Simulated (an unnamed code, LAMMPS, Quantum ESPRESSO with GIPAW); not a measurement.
# Separating shift and quadrupolar coupling in 23Na MQMAS of a model phosphosilicate glass

The model is a phosphosilicate glass of 40 atoms, P2Si6Ca3Na6O23, relaxed by DFT; shifts by GIPAW (PBE, against aqueous Na+), field gradients by PAW. The triple-quantum MAS spectrum is simulated at 16.4 T (184.8 MHz, spin 3/2), sheared, with both axes in ppm so that δ_F1 = δ_iso − (10/17) δ_QIS and the centre of gravity δ_F2 = δ_iso + δ_QIS.

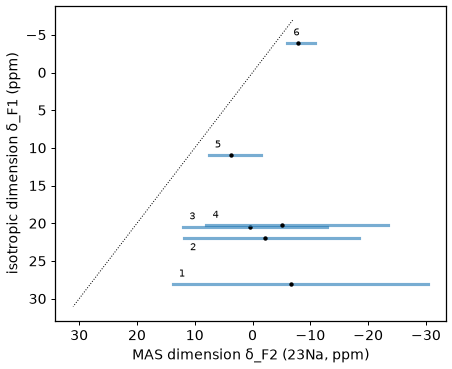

Each bar is the ridge of one atom, or of like atoms, drawn over its width; the dot is its centre of gravity, and the dotted line is δ_F1 = δ_F2.

| ridge | atoms | δ_F1 (ppm) | δ_F2 (ppm) |
| --- | --- | --- | --- |
| 1 | 1 | 28.05 | -6.59 |
| 2 | 1 | 21.90 | -2.22 |
| 3 | 1 | 20.46 | 0.46 |
| 4 | 1 | 20.26 | -5.07 |
| 5 | 1 | 10.92 | 3.69 |
| 6 | 1 | -3.94 | -7.84 |

Q: What are the isotropic shift and the quadrupolar product behind each ridge?

δ_iso = (17 δ_F1 + 10 δ_F2) / 27 and δ_QIS = (17/27)(δ_F2 − δ_F1) = −25000 (P_Q/ν0)² ppm, with P_Q = |C_Q| (1 + η²/3)^½.

| ridge | δ_iso (ppm) | P_Q (MHz) | surroundings in the model | mean bond (Å) | bridge angle (°) |
| --- | --- | --- | --- | --- | --- |
| 1 | 15.2 | 5.46 | Na[6] | 2.524 | - |
| 2 | 13.0 | 4.55 | Na[5] | 2.469 | - |
| 3 | 13.1 | 4.15 | Na[6] | 2.507 | - |
| 4 | 10.9 | 4.67 | Na[5] | 2.516 | - |
| 5 | 8.2 | 2.49 | Na[6] | 2.418 | - |
| 6 | -5.4 | 1.83 | Na[6] | 2.635 | - |

The last columns come from the model and can't be read from the spectrum alone. By surroundings the 23Na shifts are Na[5]: 10.9 to 13.0; Na[6]: -5.4 to 15.2 ppm. A cell this small, quenched at 50 K/ps, samples local units but gives no reliable shares of them. Strain and the lack of motion tend to raise the couplings of tetrahedral and modifier sites above measured ones. The response used a single k-point, (¼, ¼, ¼). In tests on three oxide cells of about 25 atoms that left errors of 1 to 3.5 ppm on Si and Al, under 1 ppm on B, Li and H and 5 to 12 ppm on O (r.m.s., against a shifted 2×2×2 mesh); other nuclei were not tested. Spans missed by up to 10 ppm on Si and Al and by tens of ppm on O, so none are given for anions. The reference line of 23Na has a scatter of 2.9 ppm.

Measured cost of this study's runs, whether or not they are used above (PBE, Na6Ca3Si6P2O23, 40 atoms), on shared hosts:

| program | run | k-mesh | cutoff | hardware | wall time |
| --- | --- | --- | --- | --- | --- |
| unnamed code | SCF and fields at the nuclei | 2×2×2 | 420 eV | 4 threads of Arm Neoverse V1 | 29 s |

Each time is that of one step. Some steps read the files of earlier runs, which need not all be listed here.

[Hosts, paths, dates, database ids (printed as entryN), source tags and the programs' standing remarks are cut or masked in the printed files.]

[Where a shifted k mesh is named, it is that of the shielding runs; field gradients and relaxations by the unnamed code can have run on the unshifted mesh.]

[This study's Quantum ESPRESSO runs used a patched development version (8.0dev).]
